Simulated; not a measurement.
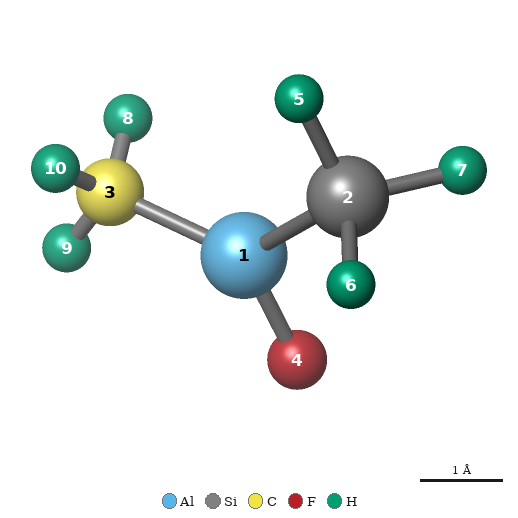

The view is orthographic, and the bar gives the scale. The computed structure is the end point of a PBE0-D4/def2-TZVP optimisation.

Reconstruct the coordinates (Å) as seen: x to the right, y up, z towards the viewer, origin at the mean of the atomic positions.

```xyz
10
CH6AlFSi
Al   0.10  -0.57  -0.52
Si   1.37   0.15   1.45
C   -1.55   0.21  -1.20
F    0.75  -1.85  -1.34
H    0.77   1.36   2.08
H    1.41  -0.93   2.48
H    2.78   0.48   1.09
H   -1.33   1.12  -1.77
H   -2.08  -0.48  -1.86
H   -2.22   0.50  -0.39
```

Cost: the PBE0-D4/def2-TZVP relaxation behind this (10 atoms in its input) needed 64 s (wall time) on 4 threads of Arm Neoverse V1. The host was shared, so the time is rough. The program was a development build.
